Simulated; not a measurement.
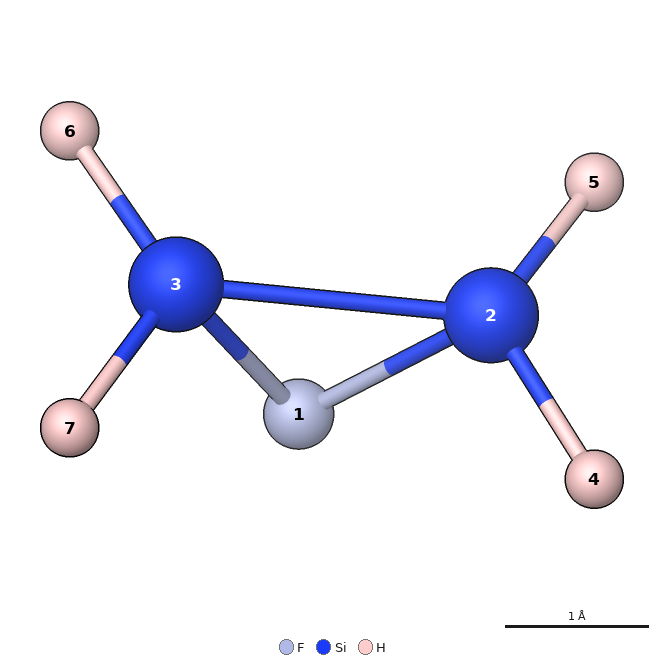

The view is orthographic, and the bar gives the scale. State: charge +1, singlet. Computed geometry: PBE0-D4/def2-TZVP optimisation. No frequency run is at hand to confirm it as a minimum.

Reconstruct the coordinates (Å) as seen: x to the right, y up, z towards the viewer, origin at the mean of the atomic positions.

```xyz
7
FH4Si2
F   -0.20  -0.67  -0.97
Si   1.15   0.03   0.04
Si  -1.06   0.24   0.35
H    1.87  -1.12   0.60
H    1.87   0.96  -0.84
H   -1.81   1.32  -0.31
H   -1.81  -0.76   1.12
```

The PBE0-D4/def2-TZVP run behind this (7 atoms in its input) took 11 s of wall time on 2 threads of Arm Neoverse V2. The host was shared, and the program was a development build.
